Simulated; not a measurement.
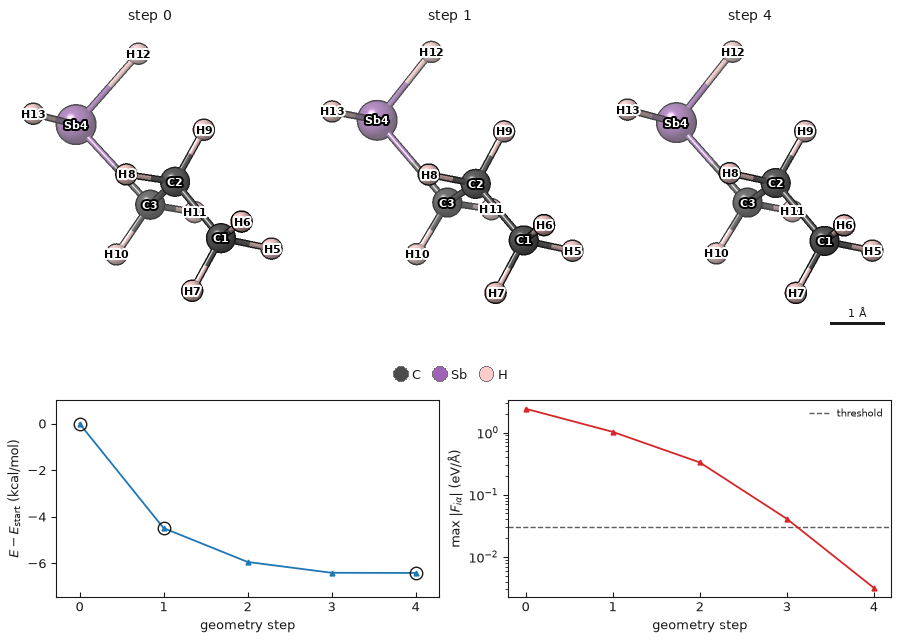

Frames of a relaxation of C3H9Sb (coarse preliminary run), marked on the history of the run. Style: ball-and-stick. Shown from a free direction.

The start comes from a force field.

All numbers below come from RKS PBE-D4/def2-SVP. (force threshold 0.03 eV/Å; at most 200 steps)

### What happens along the run?

H13 moves most after the best rigid fit: 0.19 Å. By element the largest moves are H 0.19 Å, C 0.11 Å, Sb 0.06 Å. Near-neighbour distances that change, for instance: Sb4–H12 1.818 → 1.738 Å, C1–C2 1.469 → 1.533 Å, C1–H6 1.172 → 1.109 Å, C3–H11 1.076 → 1.111 Å. Bond angles that change, for instance: H10–C3–H11 111.6° → 106.4°, C2–C3–Sb4 111.3° → 115.9°, C1–C2–C3 109.1° → 113.0°. Over 4 geometry steps the energy falls by 6.41 kcal/mol. The largest force component goes from 2.4 to 0.0032 eV/Å. From step 0 to 1: H12 moves most (0.19 Å), energy −4.48 kcal/mol. From step 1 to 4: H13 moves most (0.10 Å), energy −1.93 kcal/mol.

| step | E − E(0), kcal/mol | largest force component, eV/Å |
| --- | --- | --- |
| 0 | 0.00 | 2.4286 |
| 1 | -4.48 | 1.0309 |
| 2 | -5.94 | 0.3322 |
| 3 | -6.40 | 0.0411 |
| 4 | -6.41 | 0.0032 |

Timing: the run behind this (13 atoms in its input) needed 8.5 s of wall time on 4 threads of Intel Xeon Platinum 8259CL. Command: `dft run in.yaml --threads 4 --pin off --events-out ev --progress --plain --max-ram 10444MiB`. The host was shared, so the time is rough. The program was a development build.
